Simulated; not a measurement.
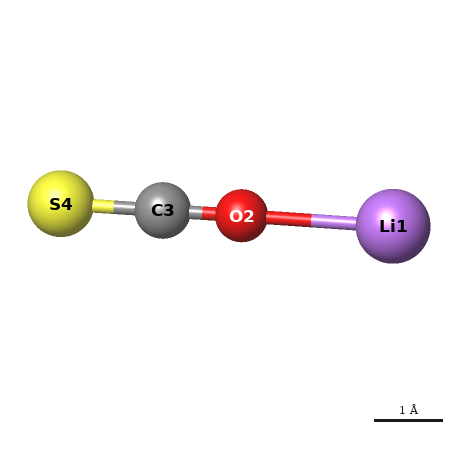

Simulated data, not a measurement (program: the program).

Numbered structure. State: charge +1, singlet. Geometry: a pair of rigid molecules at a changed separation.

Give these bond angles: Li1–O2–C3, O2–C3–S4.

| angle | degrees |
| --- | --- |
| Li1–O2–C3 | 179.8 |
| O2–C3–S4 | 180.0 |

The PBE-D4/def2-TZVPPD run behind this (4 atoms in its input) took 1.1 s of wall time on 2 threads of Arm Neoverse V2. The host was shared, and the program was a development build.
